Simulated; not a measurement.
## Geometry relaxation, with input and output: CH$_{5}$ClGaN (part 2 of 2)

CH$_{5}$ClGaN; RKS PBE0-D4/def2-TZVP. The geometry is a transition state displaced along its imaginary mode. The reaction was set up to form N2–H4 and to break Ga1–N2 and C3–H4 (atoms counted from 1 in the order of the input); sticks are drawn by distance alone.

Geometry of the input (Å):
```
Ga -0.5409  0.7262  0.6628
N  1.2514  -0.2045  -0.0289
C  -1.2783  -0.3726  -0.6648
H  0.5580  -0.7143  -0.4422
Cl -0.2179  1.6691  2.5728
H  1.9603  0.2825  -0.5496
H  1.7053  -0.8325  0.6299
H  -1.1305  0.1554  -1.6354
H  -2.3073  -0.7094  -0.5447
```

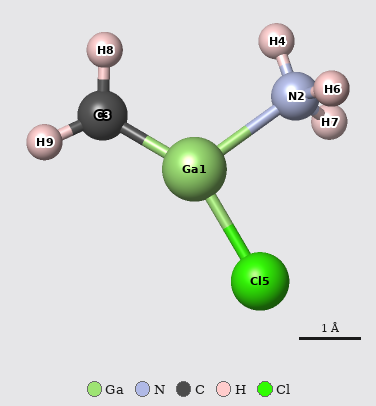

Figure 1. The geometry at step 14 of the log (ball-and-stick view, seen at a tilt; atoms are numbered from 1 in the order of the input).

## Trajectory as extended XYZ, continued
```
9
Properties=species:S:1:pos:R:3:forces:R:3 step=6 energy=-67497.08234
Ga   -0.5585    0.5534    0.5698   -0.0532  -0.1433  -0.1614
N     1.3429   -0.1695    0.0202    0.0579   0.0830   0.0863
C    -1.6660   -0.2434   -0.6190   -0.2519   0.1136   0.3130
H     1.1781   -0.8817   -0.6824   -0.0292  -0.0401  -0.0057
Cl   -0.0897    1.3537    2.5129   -0.0127  -0.0381  -0.0984
H     1.9206    0.5555   -0.3866    0.1058   0.0200   0.0085
H     1.8453   -0.5824    0.7985    0.0250   0.0042  -0.0026
H    -1.2482   -0.5721   -1.5608    0.1588  -0.0127  -0.1577
H    -2.7244   -0.0135   -0.6527   -0.0005   0.0134   0.0180
9
Properties=species:S:1:pos:R:3:forces:R:3 step=7 energy=-67497.09431
Ga   -0.5516    0.4766    0.5062   -0.0737   0.0985   0.0316
N     1.4042   -0.1664    0.0470   -0.0606  -0.0679  -0.1259
C    -1.7544   -0.2702   -0.6182    0.1320   0.0362  -0.0134
H     1.2964   -0.8722   -0.6753    0.0650  -0.0105  -0.0098
Cl   -0.1001    1.3465    2.4254    0.0141  -0.0294   0.0237
H     1.9890    0.5779   -0.3170   -0.0129   0.0169   0.0153
H     1.8880   -0.5831    0.8357   -0.0595   0.0198   0.0519
H    -1.3778   -0.5454   -1.5996    0.0072  -0.0708  -0.0353
H    -2.7936    0.0361   -0.6042   -0.0117   0.0073   0.0619
9
Properties=species:S:1:pos:R:3:forces:R:3 step=8 energy=-67497.09927
Ga   -0.5519    0.4923    0.5001    0.1090   0.0825   0.1575
N     1.3921   -0.1677    0.0356    0.0469  -0.0213  -0.1310
C    -1.7473   -0.2349   -0.6220   -0.0420  -0.1913  -0.3765
H     1.3260   -0.8734   -0.6944    0.0065   0.0550   0.0844
Cl   -0.0837    1.3226    2.4314    0.0160   0.0113   0.0024
H     1.9759    0.5894   -0.3073   -0.0184  -0.0436   0.0436
H     1.8535   -0.5738    0.8439   -0.0326   0.0119  -0.0071
H    -1.3725   -0.6077   -1.5805   -0.1140   0.1054   0.2235
H    -2.7920    0.0530   -0.6070    0.0285  -0.0099   0.0031
9
Properties=species:S:1:pos:R:3:forces:R:3 step=9 energy=-67497.09960
Ga   -0.5572    0.4896    0.5005    0.0817  -0.0234  -0.0476
N     1.3950   -0.1715    0.0351   -0.0432  -0.0084  -0.0602
C    -1.7542   -0.2391   -0.6221   -0.0195  -0.1522  -0.3099
H     1.3495   -0.8628   -0.7080   -0.0103   0.0266   0.0434
Cl   -0.0687    1.3308    2.4098    0.0391   0.0714   0.1559
H     1.9762    0.5978   -0.2778    0.0424   0.0076   0.0029
H     1.8426   -0.5883    0.8450   -0.0166  -0.0012   0.0076
H    -1.3833   -0.6019   -1.5850   -0.1021   0.0856   0.2117
H    -2.7997    0.0452   -0.5976    0.0286  -0.0061  -0.0038
9
Properties=species:S:1:pos:R:3:forces:R:3 step=10 energy=-67497.10249
Ga   -0.5562    0.5293    0.4958    0.0804   0.0252   0.0218
N     1.3870   -0.1589    0.0231    0.0123   0.0126   0.1242
C    -1.7333   -0.2712   -0.6107   -0.1131  -0.0150  -0.0637
H     1.3000   -0.8544   -0.7090   -0.0008  -0.0351  -0.0551
Cl   -0.0766    1.3427    2.4315    0.0134   0.0018   0.0105
H     2.0170    0.5708   -0.2913   -0.0103   0.0046   0.0038
H     1.8041   -0.5981    0.8392   -0.0170   0.0296  -0.0446
H    -1.3578   -0.5596   -1.5899   -0.0020  -0.0119  -0.0028
H    -2.7841   -0.0007   -0.5887    0.0370  -0.0118   0.0059
9
Properties=species:S:1:pos:R:3:forces:R:3 step=11 energy=-67497.10361
Ga   -0.5507    0.5268    0.4793    0.0053  -0.0125   0.0259
N     1.3902   -0.1621    0.0296    0.0217   0.0111  -0.0214
C    -1.7453   -0.2705   -0.6155    0.0071  -0.0017   0.0171
H     1.3270   -0.8440   -0.7195   -0.0022  -0.0010   0.0013
Cl   -0.0656    1.3439    2.4148    0.0032   0.0073   0.0038
H     2.0159    0.5814   -0.2604    0.0045   0.0036   0.0026
H     1.8009   -0.6093    0.8430   -0.0128  -0.0025   0.0092
H    -1.3799   -0.5722   -1.5938   -0.0187  -0.0096  -0.0183
H    -2.7925    0.0059   -0.5775   -0.0082   0.0053  -0.0201
9
Properties=species:S:1:pos:R:3:forces:R:3 step=12 energy=-67497.10388
Ga   -0.5507    0.5168    0.4781   -0.0323  -0.0254  -0.0442
N     1.3953   -0.1610    0.0288    0.0076  -0.0051  -0.0243
C    -1.7566   -0.2726   -0.6130    0.0505   0.0250   0.0255
H     1.3478   -0.8283   -0.7353    0.0016   0.0181   0.0230
Cl   -0.0590    1.3463    2.4059    0.0038   0.0115   0.0153
H     2.0212    0.5925   -0.2357   -0.0135  -0.0116   0.0059
H     1.7946   -0.6213    0.8404    0.0015  -0.0079  -0.0002
H    -1.3947   -0.5999   -1.5849   -0.0157   0.0077   0.0020
H    -2.7978    0.0275   -0.5844   -0.0035  -0.0123  -0.0031
9
Properties=species:S:1:pos:R:3:forces:R:3 step=13 energy=-67497.10412
Ga   -0.5501    0.5170    0.4775   -0.0142  -0.0112  -0.0206
N     1.3952   -0.1624    0.0291    0.0070   0.0059  -0.0146
C    -1.7542   -0.2712   -0.6143    0.0224   0.0050  -0.0013
H     1.3486   -0.8266   -0.7375   -0.0025   0.0107   0.0181
Cl   -0.0589    1.3538    2.4032    0.0021   0.0009   0.0027
H     2.0229    0.5910   -0.2307   -0.0070  -0.0093   0.0072
H     1.7913   -0.6267    0.8403    0.0002  -0.0044  -0.0060
H    -1.3961   -0.5916   -1.5903   -0.0136   0.0055   0.0186
H    -2.7986    0.0168   -0.5775    0.0056  -0.0031  -0.0041
9
Properties=species:S:1:pos:R:3:forces:R:3 step=14 energy=-67497.10423
Ga   -0.5504    0.5193    0.4733    0.0133   0.0067   0.0112
N     1.3947   -0.1611    0.0293    0.0032  -0.0037  -0.0043
C    -1.7546   -0.2747   -0.6122   -0.0113   0.0004  -0.0106
H     1.3517   -0.8133   -0.7469   -0.0022  -0.0015  -0.0045
Cl   -0.0536    1.3609    2.3963   -0.0051   0.0012  -0.0011
H     2.0293    0.5920   -0.2122    0.0007   0.0092  -0.0021
H     1.7817   -0.6406    0.8358   -0.0003  -0.0072   0.0073
H    -1.3995   -0.5964   -1.5884   -0.0046  -0.0002   0.0060
H    -2.7991    0.0138   -0.5749    0.0062  -0.0048  -0.0019
9
Properties=species:S:1:pos:R:3:forces:R:3 step=15 energy=-67497.10433
Ga   -0.5485    0.5201    0.4693    0.0119   0.0136   0.0212
N     1.3963   -0.1614    0.0289    0.0141  -0.0058   0.0018
C    -1.7561   -0.2765   -0.6099   -0.0161  -0.0026  -0.0117
H     1.3589   -0.7974   -0.7613   -0.0008   0.0071   0.0037
Cl   -0.0542    1.3726    2.3888   -0.0026  -0.0035  -0.0095
H     2.0368    0.5943   -0.1894   -0.0086  -0.0044  -0.0007
H     1.7729   -0.6599    0.8293   -0.0045   0.0008  -0.0058
H    -1.4057   -0.6047   -1.5853    0.0014  -0.0027   0.0003
H    -2.8003    0.0126   -0.5704    0.0052  -0.0026   0.0007
9
Properties=species:S:1:pos:R:3:forces:R:3 step=16 energy=-67497.10438
Ga   -0.5476    0.5217    0.4676    0.0070   0.0096   0.0162
N     1.3968   -0.1615    0.0289    0.0238  -0.0099   0.0053
C    -1.7566   -0.2775   -0.6082   -0.0131  -0.0025  -0.0060
H     1.3622   -0.7822   -0.7738    0.0023   0.0143   0.0136
Cl   -0.0529    1.3828    2.3830   -0.0021  -0.0034  -0.0097
H     2.0421    0.5961   -0.1699   -0.0171  -0.0191   0.0024
H     1.7653   -0.6773    0.8225   -0.0097   0.0128  -0.0225
H    -1.4083   -0.6134   -1.5816    0.0050  -0.0012  -0.0009
H    -2.8008    0.0112   -0.5684    0.0039  -0.0006   0.0017
9
Properties=species:S:1:pos:R:3:forces:R:3 step=17 energy=-67497.10442
Ga   -0.5476    0.5223    0.4685    0.0027   0.0053   0.0085
N     1.3963   -0.1617    0.0289    0.0161  -0.0076   0.0047
C    -1.7560   -0.2778   -0.6076   -0.0080  -0.0006  -0.0020
H     1.3612   -0.7779   -0.7771    0.0018   0.0093   0.0093
Cl   -0.0529    1.3862    2.3822   -0.0010  -0.0023  -0.0063
H     2.0423    0.5960   -0.1658   -0.0110  -0.0129   0.0022
H     1.7638   -0.6823    0.8197   -0.0069   0.0099  -0.0168
H    -1.4068   -0.6157   -1.5799    0.0044  -0.0006  -0.0008
H    -2.8002    0.0108   -0.5690    0.0020  -0.0006   0.0013
9
Properties=species:S:1:pos:R:3:forces:R:3 step=18 energy=-67497.10445
Ga   -0.5479    0.5238    0.4695   -0.0008  -0.0012  -0.0016
N     1.3954   -0.1621    0.0290    0.0025  -0.0025  -0.0025
C    -1.7552   -0.2787   -0.6061   -0.0013   0.0009   0.0026
H     1.3601   -0.7685   -0.7841    0.0011   0.0026   0.0035
Cl   -0.0518    1.3933    2.3795    0.0003   0.0008   0.0011
H     2.0436    0.5959   -0.1557   -0.0014  -0.0028   0.0013
H     1.7595   -0.6929    0.8139   -0.0014   0.0023  -0.0032
H    -1.4040   -0.6198   -1.5766    0.0017  -0.0001  -0.0008
H    -2.7996    0.0091   -0.5694   -0.0006  -0.0001  -0.0004
9
Properties=species:S:1:pos:R:3:forces:R:3 step=19 energy=-67497.10445
Ga   -0.5479    0.5240    0.4696    0.0006   0.0021  -0.0005
N     1.3952   -0.1621    0.0286    0.0014  -0.0016   0.0016
C    -1.7555   -0.2798   -0.6047   -0.0019   0.0013   0.0001
H     1.3613   -0.7620   -0.7894    0.0004   0.0011   0.0012
Cl   -0.0512    1.3979    2.3774    0.0005  -0.0009  -0.0010
H     2.0454    0.5960   -0.1479   -0.0017  -0.0015   0.0007
H     1.7560   -0.6999    0.8102    0.0001   0.0012  -0.0019
H    -1.4036   -0.6233   -1.5742    0.0010  -0.0002  -0.0009
H    -2.7996    0.0091   -0.5696   -0.0005  -0.0015   0.0007
9
Properties=species:S:1:pos:R:3:forces:R:3 step=20 energy=-67497.10445
Ga   -0.5479    0.5262    0.4677    0.0029  -0.0001   0.0032
N     1.3949   -0.1624    0.0287    0.0033   0.0017  -0.0003
C    -1.7557   -0.2807   -0.6038   -0.0014  -0.0030  -0.0011
H     1.3637   -0.7535   -0.7957    0.0005   0.0006   0.0020
Cl   -0.0488    1.4043    2.3731   -0.0007  -0.0005  -0.0003
H     2.0484    0.5957   -0.1361   -0.0023  -0.0036   0.0009
H     1.7503   -0.7097    0.8064   -0.0025   0.0033  -0.0040
H    -1.4041   -0.6247   -1.5733   -0.0014  -0.0006   0.0009
H    -2.8007    0.0046   -0.5670    0.0015   0.0022  -0.0014
9
Properties=species:S:1:pos:R:3:forces:R:3 step=21 energy=-67497.10445
Ga   -0.5480    0.5255    0.4681    0.0017  -0.0014   0.0006
N     1.3951   -0.1619    0.0287    0.0007  -0.0018  -0.0021
C    -1.7561   -0.2801   -0.6042   -0.0006  -0.0008  -0.0004
H     1.3631   -0.7578   -0.7923    0.0009   0.0010   0.0011
Cl   -0.0490    1.3994    2.3753   -0.0009   0.0020   0.0013
H     2.0468    0.5963   -0.1419   -0.0011  -0.0009   0.0001
H     1.7530   -0.7040    0.8087   -0.0005   0.0007  -0.0004
H    -1.4043   -0.6258   -1.5730   -0.0005   0.0015  -0.0001
H    -2.8004    0.0082   -0.5692    0.0005  -0.0003   0.0000
```

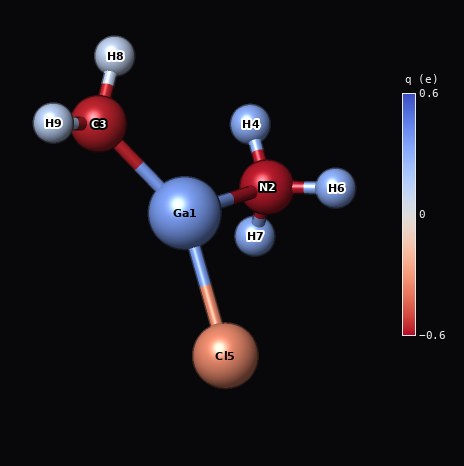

Figure 2. Mulliken charges, as the colour of each atom (ball-and-stick view, seen at a tilt; atoms are numbered from 1 in the order of the input). By element: Ga +0.35, N −0.57, C −0.57, H +0.11 to +0.29 and Cl −0.33 e.

## Results in brief

```tsv
quantity	value
outcome	converged
total energy	−67497.1045 eV
mean-field energy	−67496.9436 eV
dispersion energy	−0.1608 eV
SCF solution under orbital rotations	stable
largest force (length of the vector) at the end	0.003 eV/Å
dipole moment	6.09 D
wall time	1.7 min (CPU time 6.4 min)
peak memory	0.47 GiB
```

Hardware used: 4 threads of Arm Neoverse N1. The host was shared with other jobs. The program was a development build.
